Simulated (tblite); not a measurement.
# C2H5Al (SMILES [CH2]1[CH2][AlH]1): GFN1-xTB

Aim: the electronic atomisation energy of C2H5Al at GFN1-xTB, from 4 runs. 

The calculation is run with tblite 0.8.0.

10 further runs of the same task are left out: 10 set aside as unsound or not needed.

## Step 1: The molecule

The species is C2H5Al (8 atoms), meant as a singlet with charge 0. SMILES: `[CH2]1[CH2][AlH]1`. Geometry: a GFN2-xTB relaxation, a rough one for these elements and not checked as a minimum.

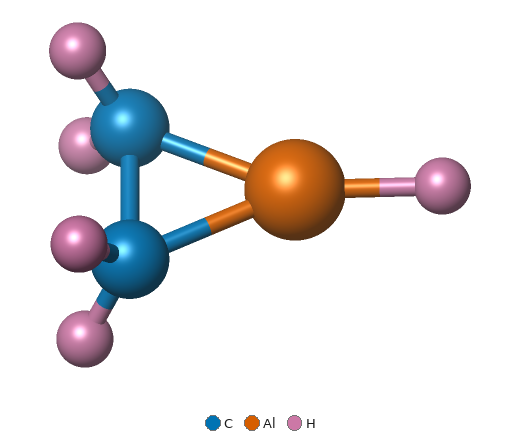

Viewed from a chosen angle; carbon blue, aluminium orange, hydrogen pink.

## Step 2: Energy and forces at GFN1-xTB

xtb_job.py

```python
"""GFN1-xTB energy and gradient"""
import json
import numpy as np
from tblite.interface import Calculator

symbols = ["C", "C", "Al", "H", "H", "H", "H", "H"]
numbers = np.array([6, 6, 13, 1, 1, 1, 1, 1])
positions = np.array([
    [-0.771600, 0.181250, -0.461870],
    [0.789430, 0.461690, 0.062720],
    [-0.034380, -1.157910, 0.719550],
    [-0.827420, 0.109780, -1.548100],
    [-1.448110, 0.976570, -0.148280],
    [0.871100, 1.401150, 0.608840],
    [1.490880, 0.502120, -0.770740],
    [-0.069910, -2.474650, 1.537880],
]) / 0.529177210903

calculator = Calculator("GFN1-xTB", numbers, positions, charge=0, uhf=0)
calculator.set("verbosity", 0)
calculator.set("accuracy", 0.1)
calculator.add("spin-polarization", 1.0)
result = calculator.singlepoint()

print(f"total energy: {result.get('energy'):.8f} Eh")
eps = np.atleast_2d(result.get("orbital-energies")) * 27.211386
occ = np.atleast_2d(result.get("orbital-occupations"))
filled = occ.sum(axis=0) if eps.shape[0] == 1 else occ[0]
homo = np.nonzero(filled > 0.5)[0].max()
print(f"HOMO {eps[0, homo]:.4f} eV")
if homo + 1 < eps.shape[1]:
    print(f"LUMO {eps[0, homo + 1]:.4f} eV, gap {eps[0, homo + 1] - eps[0, homo]:.4f} eV")
mu = result.get("dipole") * 2.541746
print(f"Dipole moment: {np.linalg.norm(mu):.4f} D, components " + " ".join(f"{c:.4f}" for c in mu))
q = result.get("charges")
g = result.get("gradient")
print("atom     charge      dE/dx        dE/dy        dE/dz   (Eh/bohr)")
for i, s in enumerate(symbols):
    print(f"{s:<2}{i + 1:<3} {q[i]:9.4f} {g[i, 0]:12.7f} {g[i, 1]:12.7f} {g[i, 2]:12.7f}")
print(f"gradient norm {np.linalg.norm(g):.6f} Eh/bohr")
out = {k: np.asarray(result.get(k)).tolist() for k in ("energy", "gradient", "charges", "dipole", "orbital-energies", "orbital-occupations")}
out.update(symbols=symbols, positions=(positions * 0.529177210903).tolist())
json.dump(out, open("results.json", "w"))
```

Started as:

```bash
$ python xtb_job.py
```

The program printed:

```text
total energy: -8.08306703 Eh
HOMO -9.6654 eV
LUMO -6.5519 eV, gap 3.1135 eV
Dipole moment: 1.6117 D, components -0.0457 -1.3700 0.8477
atom     charge      dE/dx        dE/dy        dE/dz   (Eh/bohr)
C 1     -0.2091    0.0021930    0.0071343   -0.0034762
C 2     -0.2097   -0.0018030    0.0066054   -0.0049578
Al3      0.3640   -0.0000896   -0.0020541    0.0012370
H 4      0.0347   -0.0005985   -0.0010402    0.0045085
H 5      0.0349    0.0018266   -0.0042485   -0.0007265
H 6      0.0348    0.0004425   -0.0046782   -0.0010975
H 7      0.0349   -0.0019907   -0.0012044    0.0041794
H 8     -0.0845    0.0000197   -0.0005143    0.0003331
gradient norm 0.015337 Eh/bohr
```

Run time: 0.16 s. Hardware: 1 thread of Arm Neoverse V1, shared host.

## Step 3: The Al atom: a single-point energy at GFN1-xTB

calc.py

```python
import json
import numpy as np
from ase import Atoms
from ase.units import Bohr
from tblite.ase import TBLite
from ase.units import kcal, mol as mol_
from ase.units import Debye

molecule = Atoms(["Al"], positions=Bohr * np.array([
    [0.000000, 0.000000, 0.000000],
]))
start = molecule.get_positions()

molecule.calc = TBLite(
    method="GFN1-xTB",
    multiplicity=2,
    accuracy=0.1,
    spin_polarization=1.0,
)
print(f"Potential energy: {molecule.get_potential_energy() / (kcal / mol_):.6f} kcal/mol")
print(f"Dipole: {np.linalg.norm(molecule.get_dipole_moment()) / Debye:.4f} D")
for a, q in zip(molecule, molecule.get_charges()):
    print(f"{a.symbol}{a.index + 1} {q:+.4f}")
json.dump(dict(energy=molecule.get_potential_energy(), forces=molecule.get_forces().tolist(), dipole=molecule.get_dipole_moment().tolist(), charges=molecule.get_charges().tolist(),
               symbols=molecule.get_chemical_symbols(), start=start.tolist(), final=molecule.positions.tolist()), open("results.json", "w"))
```

Run the same way, it converges to -1.08458 Eh (log not shown).

## Step 4: The C atom: a single-point energy at GFN1-xTB

script.py

```python
"""GFN1-xTB single point"""
import json
import numpy as np
from tblite.interface import Calculator

symbols = ["C"]
numbers = np.array([6])
positions = np.array([  # bohr
    [0.000000, 0.000000, 0.000000],
])

tb = Calculator("GFN1-xTB", numbers, positions, charge=0, uhf=2)
tb.set("accuracy", 0.1)
tb.add("spin-polarization", 1.0)
wfn = tb.singlepoint()

print(f"E(total): {wfn.get('energy'):.8f} Eh")
eps = np.atleast_2d(wfn.get("orbital-energies")) * 27.211386
occ = np.atleast_2d(wfn.get("orbital-occupations"))
filled = occ.sum(axis=0) if eps.shape[0] == 1 else occ[0]
homo = np.nonzero(filled > 0.5)[0].max()
print(f"HOMO {eps[0, homo]:.4f} eV")
if homo + 1 < eps.shape[1]:
    print(f"LUMO {eps[0, homo + 1]:.4f} eV, gap {eps[0, homo + 1] - eps[0, homo]:.4f} eV")
mu = wfn.get("dipole") * 2.541746
print(f"dipole: {np.linalg.norm(mu):.4f} D, components " + " ".join(f"{c:.4f}" for c in mu))
q = wfn.get("charges")
print("Charges:", " ".join(f"{s}{i + 1}={c:+.4f}" for i, (s, c) in enumerate(zip(symbols, q))))
out = {k: np.asarray(wfn.get(k)).tolist() for k in ("energy", "gradient", "charges", "dipole", "orbital-energies", "orbital-occupations")}
out.update(symbols=symbols, positions=(positions * 0.529177210903).tolist())
json.dump(out, open("results.json", "w"))
```

Started as:

```bash
$ python script.py
```

The program printed:

```text
------------------------------------------------------------
  cycle        total energy    energy error   density error
------------------------------------------------------------
      1     -1.784671808014  -1.7846718E+00   1.0000000E+00
      2     -1.784671808014   0.0000000E+00   6.0000000E-01
      3     -1.784671808014   0.0000000E+00   3.5996400E-05
      4     -1.784671808014   0.0000000E+00   1.1191048E-13
------------------------------------------------------------

 total:                                   0.001 sec
E(total): -1.78467181 Eh
HOMO -11.2868 eV
dipole: 0.0000 D, components 0.0000 0.0000 0.0000
Charges: C1=+0.0000
```

Run time: 0.14 s. Hardware: 1 thread of Arm Neoverse V1, shared host.

## Step 5: The H atom: the energy at GFN1-xTB

input.xyz

```xyz
1

H      0.000000     0.000000     0.000000
```

job.py

```python
import json
import numpy as np
from tblite.interface import Calculator
from tblite.interface import symbols_to_numbers

symbols = list(map(str, np.loadtxt("input.xyz", skiprows=2, usecols=0, dtype=str, ndmin=1)))
numbers = np.array(symbols_to_numbers(symbols))
positions = np.loadtxt("input.xyz", skiprows=2, usecols=(1, 2, 3), ndmin=2) / 0.52917721

xtb = Calculator("GFN1-xTB", numbers, positions, charge=0, uhf=1)
xtb.set("verbosity", 0)
xtb.set("accuracy", 0.1)
xtb.add("spin-polarization", 1.0)
sp = xtb.singlepoint()

print(f"total energy: {sp.get('energy') * 2625.4996:.8f} kJ/mol")
eps = np.atleast_2d(sp.get("orbital-energies")) * 27.211386
occ = np.atleast_2d(sp.get("orbital-occupations"))
filled = occ.sum(axis=0) if eps.shape[0] == 1 else occ[0]
homo = np.nonzero(filled > 0.5)[0].max()
print("  MO   occupation   energy/eV")
for i in range(max(0, homo - 4), min(eps.shape[1], homo + 5)):
    print(f"{i + 1:4d} {filled[i]:10.4f} {eps[0, i]:12.4f}")
mu = sp.get("dipole") * 2.541746
print(f"|mu|: {np.linalg.norm(mu):.4f} D, components " + " ".join(f"{c:.4f}" for c in mu))
q = sp.get("charges")
print("Charges:", " ".join(f"{s}{i + 1}={c:+.4f}" for i, (s, c) in enumerate(zip(symbols, q))))
out = {k: np.asarray(sp.get(k)).tolist() for k in ("energy", "gradient", "charges", "dipole", "orbital-energies", "orbital-occupations")}
out.update(symbols=symbols, positions=(positions * 0.529177210903).tolist())
json.dump(out, open("results.json", "w"))
```

Started as:

```bash
$ python job.py
```

The program printed:

```text
total energy: -1147.97862905 kJ/mol
  MO   occupation   energy/eV
   1     1.0000     -12.8725
   2     0.0000      -4.1209
|mu|: 0.0000 D, components 0.0000 0.0000 0.0000
Charges: H1=+0.0000
```

Wall time 0.16 s (1 thread of Arm Neoverse V1, shared host).

## Step 6: Outcome

Level: GFN1-xTB.

```
                                     quantity        value
                       molecule: total energy  -8.08307 Eh
                      molecule: dipole moment       1.61 D
                        molecule: HOMO energy     -9.67 eV
                        molecule: LUMO energy     -6.55 eV
                      molecule: HOMO–LUMO gap      3.11 eV
           molecule: largest force on an atom   0.435 eV/Å
                        Al atom: total energy  -1.08458 Eh
                       Al atom: dipole moment       0.00 D
            Al atom: largest force on an atom   0.000 eV/Å
                         C atom: total energy  -1.78467 Eh
                        C atom: dipole moment       0.00 D
C atom: HOMO energy (as the program lists it)    -11.29 eV
             C atom: largest force on an atom   0.000 eV/Å
                         H atom: total energy  -0.43724 Eh
                        H atom: dipole moment       0.00 D
H atom: HOMO energy (as the program lists it)    -12.87 eV
             H atom: largest force on an atom   0.000 eV/Å
                electronic atomisation energy    33.822 eV
```

What this shows: Taking the molecule apart into free atoms costs 33.82 eV (3263 kJ/mol), before zero-point energy and without spin-orbit coupling. The largest force (molecule) is 0.43 eV/Å: the shape isn't a stationary point for this species at this level. Tight-binding and semi-empirical models aren't fitted to free atoms, so this value can be far from the true one. Mulliken charges (molecule) run from -0.21 on C2 to +0.36 on Al3.
